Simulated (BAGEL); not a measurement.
**PBE0/cc-pVDZ (density fitting with qzvpp-jkfit) run of C2H4O2Si (SMILES C1=CO[SiH2]O1)**

What is the energy change on altering one bond length of C2H4O2Si at PBE0/cc-pVDZ (density fitting with qzvpp-jkfit)? 

The results are computed with BAGEL 1.2.2.

16 further runs of the same task are left out: 16 set aside as unsound or not needed.

### Step 1. The structure to begin with

The species is C2H4O2Si (9 atoms), meant as a singlet with charge 0. As SMILES, `C1=CO[SiH2]O1`. Geometry: relaxed at GFN2-xTB.

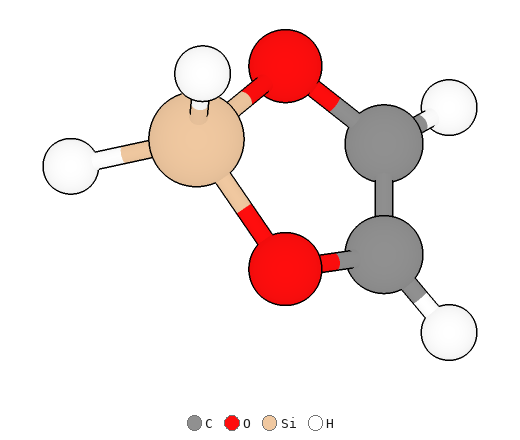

The structure, seen from a chosen angle (carbon grey, oxygen red, silicon light orange, hydrogen white).

### Step 2. The energy at PBE0/cc-pVDZ (density fitting with qzvpp-jkfit)

job.json reads:

```json
{ "bagel": [

{
  "title": "molecule",
  "basis": "cc-pvdz.json",
  "df_basis": "qzvpp-jkfit",
  "angstrom": "true",
  "geometry": [
    { "atom": "C", "xyz": [       0.373560,       1.089810,      -0.479510 ] },
    { "atom": "C", "xyz": [       1.102730,       0.422090,       0.402540 ] },
    { "atom": "O", "xyz": [       0.530910,      -0.750840,       0.814740 ] },
    { "atom": "Si", "xyz": [      -0.924820,      -0.947080,       0.048140 ] },
    { "atom": "O", "xyz": [      -0.804560,       0.471240,      -0.800470 ] },
    { "atom": "H", "xyz": [       0.575200,       2.024760,      -0.963670 ] },
    { "atom": "H", "xyz": [       2.055620,       0.669670,       0.826730 ] },
    { "atom": "H", "xyz": [      -0.886430,      -2.090700,      -0.848530 ] },
    { "atom": "H", "xyz": [      -2.022210,      -0.888960,       1.000040 ] }
  ]
},

{
  "title": "ks",
  "xc_func": "pbe0",
  "charge": 0
},

{
  "title": "print",
  "file": "orbitals.molden",
  "orbitals": "true"
}

]}
```

The basis set cc-pVDZ is read from a file made from the Basis Set Exchange's data (not shown).

On the command line:

```bash
BAGEL_NUM_THREADS=1 BAGEL job.json > job.out
```

The log of the run:

```text
* using 1 threads per process

  ===============================================================
  ===============================================================

  *** Geometry ***

  { "atom" : "C", "xyz" : [      0.705926,      2.059442,     -0.906143 ] },
  { "atom" : "C", "xyz" : [      2.083858,      0.797635,      0.760690 ] },
  { "atom" : "O", "xyz" : [      1.003274,     -1.418882,      1.539635 ] },
  { "atom" : "Si", "xyz" : [     -1.747657,     -1.789722,      0.090971 ] },
  { "atom" : "O", "xyz" : [     -1.520398,      0.890515,     -1.512669 ] },
  { "atom" : "H", "xyz" : [      1.086970,      3.826242,     -1.821072 ] },
  { "atom" : "H", "xyz" : [      3.884559,      1.265493,      1.562293 ] },
  { "atom" : "H", "xyz" : [     -1.675110,     -3.950850,     -1.603489 ] },
  { "atom" : "H", "xyz" : [     -3.821423,     -1.679891,      1.889802 ] },

  Number of auxiliary basis functions:      504

  Since a DF basis is specified, we compute 2- and 3-index integrals:
    o Being stored without compression. Storage requirement is 0.036 GB

  Number of basis functions:       94
  Number of electrons      :       46

    * METHOD: MOLECULE                             0.28

  *** Kohn-Sham DFT ***

    * Removing 18032 points whose weight is below 1.00e-10
    * Grid points: 116122

  === Nuclear Repulsion ===
   236.5934516921

       - DIIS with orbital gradients will be used.

  === KS iteration (pbe0 / cc-pvdz.json) ===
      0       -485.74139420          0.12155209           0.44
      1       -466.16795392          0.19104027           0.42
      2       -481.80064552          0.15622899           0.43
      3       -511.26282025          0.08986835           0.43
      4       -510.77879722          0.09187699           0.42
      5       -518.03055052          0.01412188           0.42
      6       -518.15338084          0.00818796           0.43
      7       -518.20588800          0.00217126           0.44
      8       -518.20867959          0.00058137           0.43
      9       -518.20874823          0.00050053           0.43
     10       -518.20894148          0.00002833           0.44
     11       -518.20894194          0.00001118           0.44
     12       -518.20894200          0.00000399           0.43
     13       -518.20894201          0.00000093           0.42
     14       -518.20894201          0.00000025           0.42
     15       -518.20894201          0.00000010           0.43
     16       -518.20894201          0.00000004           0.43
     17       -518.20894201          0.00000001           0.43
     18       -518.20894201          0.00000001           0.42
     19       -518.20894201          0.00000000           0.42
    * SCF iteration converged.

    * Permanent dipole moment:
           (    0.035156,     0.036353,    -0.002128) a.u.

    * METHOD: KS                                   9.37

    * METHOD: PRINT                                0.02

  ===============================================================
```

Run time: 9.9 s. Hardware: 1 thread of Arm Neoverse V1, shared host; peak memory 0.51 GiB.

### Step 3. The distorted shape at the same level

job.json reads:

```json
{ "bagel": [

{
  "title": "molecule",
  "basis": "cc-pvdz.json",
  "df_basis": "qzvpp-jkfit",
  "angstrom": "true",
  "geometry": [
    { "atom": "C", "xyz": [   -0.769864,    0.792725,   -0.988518 ] },
    { "atom": "C", "xyz": [   -0.040694,    0.125005,   -0.106468 ] },
    { "atom": "O", "xyz": [   -0.612514,   -1.047925,    0.305732 ] },
    { "atom": "Si", "xyz": [   -2.068244,   -1.244165,   -0.460868 ] },
    { "atom": "O", "xyz": [   -1.947984,    0.174155,   -1.309478 ] },
    { "atom": "H", "xyz": [   -0.568224,    1.727675,   -1.472678 ] },
    { "atom": "H", "xyz": [    2.055620,    0.669670,    0.826730 ] },
    { "atom": "H", "xyz": [   -2.029854,   -2.387785,   -1.357538 ] },
    { "atom": "H", "xyz": [   -3.165634,   -1.186045,    0.491032 ] }
  ]
},
{
  "title": "ks",
  "xc_func": "pbe0"
},
{
  "title": "print",
  "file": "orbitals.molden",
  "orbitals": "true"
}

]}
```

The basis set cc-pVDZ is read from a file made from the Basis Set Exchange's data (not shown).

On the command line:

```bash
BAGEL_NUM_THREADS=1 BAGEL job.json > job.out
```

The log of the run:

```text
* using 1 threads per process

  ===============================================================
  ===============================================================

  *** Geometry ***

  { "atom" : "C", "xyz" : [     -1.454832,      1.498033,     -1.868028 ] },
  { "atom" : "C", "xyz" : [     -0.076901,      0.236225,     -0.201195 ] },
  { "atom" : "O", "xyz" : [     -1.157484,     -1.980291,      0.577750 ] },
  { "atom" : "Si", "xyz" : [     -3.908415,     -2.351131,     -0.870914 ] },
  { "atom" : "O", "xyz" : [     -3.681156,      0.329105,     -2.474555 ] },
  { "atom" : "H", "xyz" : [     -1.073788,      3.264833,     -2.782958 ] },
  { "atom" : "H", "xyz" : [      3.884559,      1.265493,      1.562293 ] },
  { "atom" : "H", "xyz" : [     -3.835868,     -4.512260,     -2.565375 ] },
  { "atom" : "H", "xyz" : [     -5.982181,     -2.241300,      0.927916 ] },

  Number of auxiliary basis functions:      504

  Since a DF basis is specified, we compute 2- and 3-index integrals:
    o Being stored without compression. Storage requirement is 0.036 GB

  Number of basis functions:       94
  Number of electrons      :       46

    * METHOD: MOLECULE                             0.45

  *** Kohn-Sham DFT ***

    * Removing 16989 points whose weight is below 1.00e-10
    * Grid points: 117165

  === Nuclear Repulsion ===
   232.7235321609

       - DIIS with orbital gradients will be used.

  === KS iteration (pbe0 / cc-pvdz.json) ===
      0       -486.18927481          0.11985716           0.43
      1       -466.07368149          0.16520428           0.42
      2       -484.28385382          0.15528163           0.42
      3       -516.25273187          0.04286006           0.42
      4       -515.41366589          0.05286270           0.42
      5       -517.76334610          0.01419879           0.43
      6       -517.80339016          0.01415057           0.42
      7       -517.99638749          0.00496506           0.42
      8       -518.01127961          0.00194251           0.41
      9       -518.01508259          0.00043008           0.42
     10       -518.01522086          0.00016261           0.42
     11       -518.01523308          0.00007638           0.43
     12       -518.01523745          0.00004968           0.43
     13       -518.01523940          0.00001570           0.43
     14       -518.01523957          0.00000610           0.42
     15       -518.01523960          0.00000149           0.42
     16       -518.01523960          0.00000119           0.42
     17       -518.01523961          0.00000049           0.42
     18       -518.01523961          0.00000009           0.42
     19       -518.01523961          0.00000004           0.42
     20       -518.01523961          0.00000002           0.43
     21       -518.01523961          0.00000001           0.42
     22       -518.01523961          0.00000001           0.42
    * SCF iteration converged.

    * Permanent dipole moment:
           (    0.436093,     0.210477,     0.130742) a.u.

    * METHOD: KS                                  10.79

    * METHOD: PRINT                                0.02

  ===============================================================
```

It took 11 s on 1 thread of Arm Neoverse V1, shared host; peak memory 0.51 GiB.

### Step 4. Results

Level: PBE0/cc-pVDZ (density fitting with qzvpp-jkfit).

```
                                                         quantity          value
                                        first shape: total energy  -518.20894 Eh
                                       first shape: dipole moment         0.13 D
                                         first shape: HOMO energy       -5.94 eV
                                         first shape: LUMO energy        0.40 eV
                                       first shape: HOMO–LUMO gap        6.34 eV
                                    distorted shape: total energy  -518.01524 Eh
                                   distorted shape: dipole moment         1.27 D
                                     distorted shape: HOMO energy       -6.25 eV
                                     distorted shape: LUMO energy       -3.66 eV
                                   distorted shape: HOMO–LUMO gap        2.59 eV
energy change with the C2–H7 bond stretched from 1.072 to 2.358 Å       5.271 eV
```

In words: One bond (distorted shape) is far stretched, which a spin-restricted single reference describes badly; a broken-symmetry solution may lie lower. With the C2–H7 bond stretched from 1.072 to 2.358 Å the energy rises by 5.27 eV (509 kJ/mol). The first shape isn't relaxed at this level, so the change isn't measured from a minimum. A restricted reference can't describe the breaking bond well at this length.
